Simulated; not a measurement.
**CH₆NSi (doublet): density, localisation and related maps**

```tsv
atom	x (Å)	y (Å)	z (Å)
C	-2.9807	-0.3708	-0.9448
N	-0.3759	0.7846	-1.7751
Si	-2.0840	0.7201	-2.2319
H	-2.6086	-1.4155	-0.9701
H	-4.0695	-0.3973	-1.1524
H	-2.8250	0.0295	0.0795
H	-2.5720	2.1512	-2.1275
H	0.1366	-0.1012	-1.6970
H	0.2211	1.4757	-2.2429
```

Geometry: BLYP-D3(BJ)/def2-SVP.

Method: isolated molecule in a Gaussian basis; Kohn-Sham density functional theory, functional PBE0.

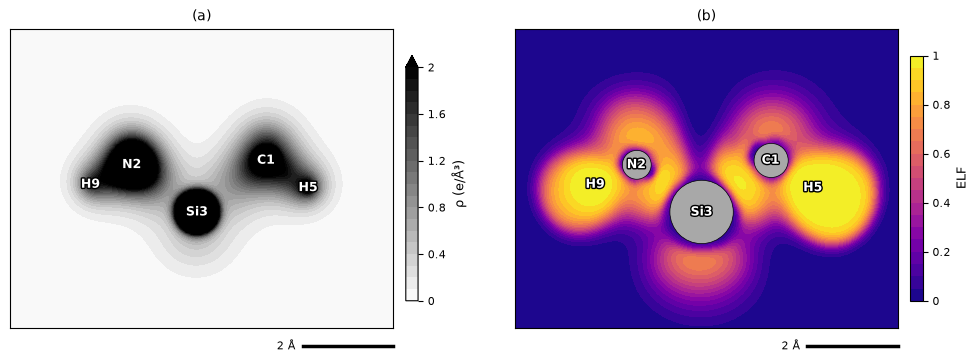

Figure 1. (a) electron density; (b) ELF on the plane of atoms C1, Si3 and N2. Grey discs cover the atomic cores in the ELF map.

**Read the bonding off the picture.**

Atoms in the plane: C, N, Si and H. Si–N (1.77 Å): ρ at the midpoint is about 1 e/Å³; the ELF peaks at about 0.90 between the atoms (a polar covalent bond). C–Si (1.91 Å): the density is about 0.9 e/Å³ at the midpoint; the ELF peaks at about 0.95 between the atoms, as expected for a shared electron pair. N–H (1.03 Å): the density is about 2.8 e/Å³ at the midpoint; the ELF climbs to about 1 towards the hydrogen, as it does in any bond to H; an ordinary covalent bond to hydrogen. C–H (1.11 Å): ρ is about 1.9 e/Å³ halfway; the ELF climbs to about 1 towards the hydrogen; an ordinary covalent bond to hydrogen.

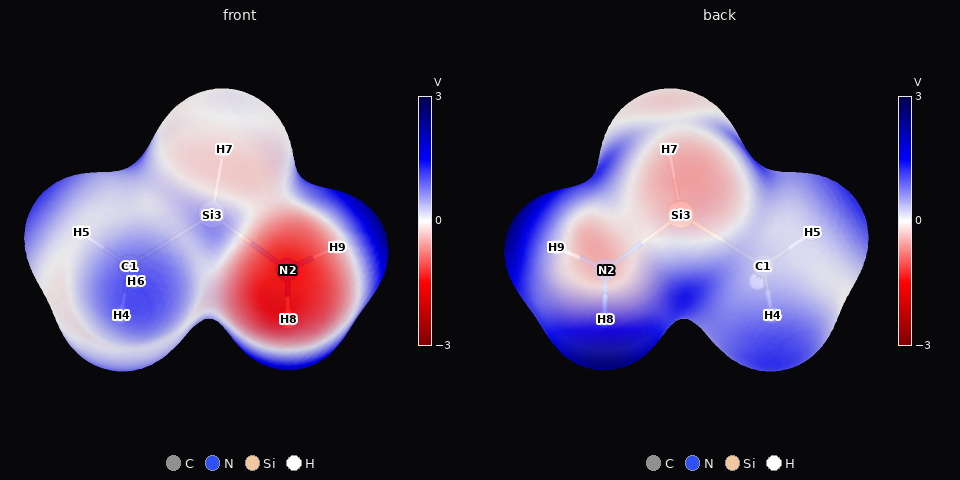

Figure 2. The electrostatic potential painted on the density surface at 0.004 e/bohr³, seen from the front and from behind; red is negative and blue positive.

**Which sites attract a positive test charge, and which a negative one?**

A positive charge is drawn to the negative regions and a negative charge to the positive ones. The most negative region (about −1.5 V) lies over N2, the most positive (about +2.5 V) over H8 and H9. N2 is a likely acceptor of a hydrogen bond.

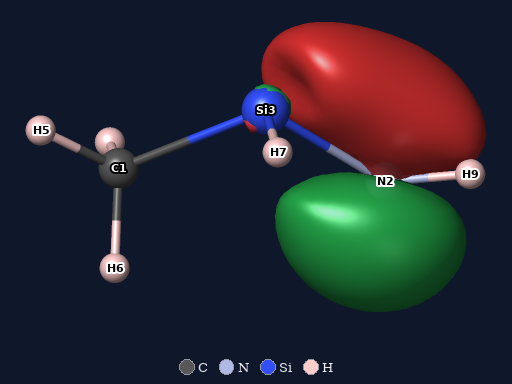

Figure 3. The HOMO (β) at ±0.15 Å⁻³ᐟ² (green and red are the two phases), seen from one side.

**Where does this orbital lie, and at what energy?**

By Hirshfeld shares it lies mainly on N2 (about 70 %) and Si3 (about 20 %). Its energy is −7.90 eV.

Run time: the run behind this (9 atoms in its input) took 5.7 s of wall time on one thread of Intel Xeon 6975P-C (Granite Rapids). Launch command: `dft run input.yaml --threads 1 --pin off --max-ram 2610MiB --events-out events.jsonl --progress --plain --runs-dir runs`. The host was shared with other jobs. The program was a development build.
